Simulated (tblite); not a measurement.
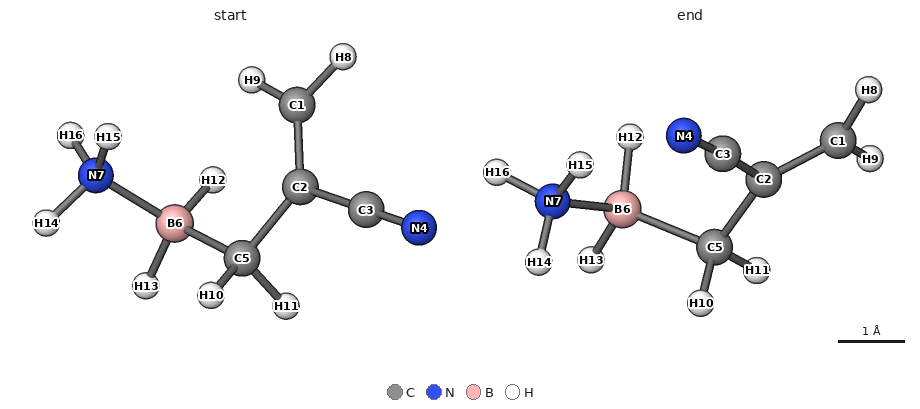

The structure of C$_{4}$H$_{9}$BN$_{2}$ before (left) and after (right) a relaxation, at one scale.

Style: ball-and-stick. Shown at a tilt.

Level of theory: GFN2-xTB geometry optimisation, gas phase (tblite 0.8.0). 

Summarise the run.

Answer. N4 moves most after the best rigid fit: 3.29 Å. Largest moves by element: N 3.29 Å, H 2.72 Å, C 1.79 Å, B 0.30 Å. Among the contacts that change: B6–N7 1.520 → 1.643 Å, C5–B6 1.581 → 1.647 Å, N7–H14 1.064 → 1.015 Å, C2–C3 1.459 → 1.411 Å. Among the angles between lasting bonds that change: C5–B6–N7 114.7° → 106.5°, H12–B6–H13 106.6° → 113.6°, B6–N7–H15 115.9° → 109.1°. Among other motions, groups turn about C2–C5 by about 105°, B6–N7 by about 20°. After 171 geometry steps the energy has fallen by 19.9 kcal/mol.

Run time: the GFN2-xTB geometry optimisation behind this (16 atoms in its input) took 0.6 s (wall time) on one thread of AMD EPYC 9R45, with a peak memory of 0.18 GiB. The host was shared with other jobs.
